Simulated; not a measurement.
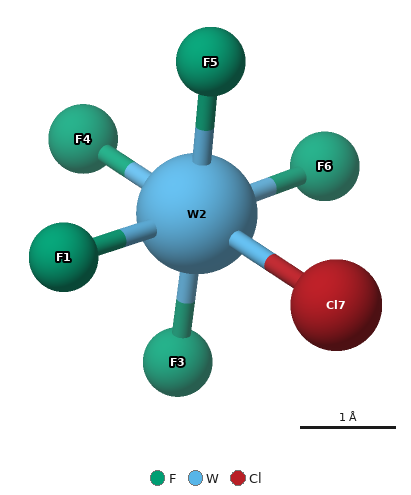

**Figure 1.** The input geometry (ball-and-stick view, seen at a tilt; atoms are numbered from 1 in the order of the input). Sticks mark near contacts.

## Run report: WClF5, single-point calculation

- system: WClF5, SMILES [F][W]([F])([F])([F])([F])[Cl]
- method: RKS SPW92/def2-SVP

The geometry comes from this level: PBE0-D4/def2-TZVP.

**Input file**
```yaml
crystal:
  periodic: [true, true, true]
  atoms:
    - {symbol: F, position_ang: [-1.045332, 0.750620, -1.304944]}
    - {symbol: W, position_ang: [0.033462, 0.013648, -0.015026]}
    - {symbol: F, position_ang: [0.744822, -1.128916, -1.263756]}
    - {symbol: F, position_ang: [1.332933, 1.241752, -0.462071]}
    - {symbol: F, position_ang: [-0.617050, 1.213360, 1.213112]}
    - {symbol: F, position_ang: [1.173020, -0.665673, 1.254118]}
    - {symbol: Cl, position_ang: [-1.560654, -1.492791, 0.532868]}
basis:
  gaussian: {orbitals: def2-SVP}
hamiltonian: {xc: {name: SPW92}}
accuracy: high
output: {forces: true}
```

Hardware: 4 threads of AMD EPYC, 15 GiB of memory available, shared host.

Command:
```bash
dft run in.yaml --threads 4 --pin off --events-out ev --progress --plain --max-ram 11315MiB
```

**Log**
```
Error: YAML parse error: error: line 2 column 3: crystal: missing field `lattice` (a structure is typed as `lattice` and `atoms`, a molecule's as `atoms` in Å alone, or read from a run's directory, `checkpoint`)
 --> <input>:2:3
  |
1 | crystal:
2 |   periodic: [true, true, true]
  |   ^ crystal: missing field `lattice` (a structure is typed as `lattice` and `atoms`, a molecule's as `atoms` in Å alone, or read from a run's directory, `checkpoint`)
3 |   atoms:
4 |     - {symbol: F, position_ang: [-1.045332, 0.750620, -1.304944]}
  |
```

**Outcome**

```tsv
quantity	value
outcome	refused by the program
```

This input holds a deliberate fault: periodic. The program refused the input: “YAML parse error: error: line 2 column 3: crystal: missing field `lattice` (a structure is typed as `lattice` and `atoms`, a molecule's as `atoms` in Å alone, or read from a run's directory, `checkpoint`) --> <input>:2:3 | 1 | crystal: 2 | periodic: [true, true, true] | ^ crystal: missing field `lattice` (a structure …”

Timing: the run behind this (7 atoms in its input) lasted 0.05 s of wall time on 4 threads of AMD EPYC 9R45. The machine was shared with other jobs. The program was a development build.
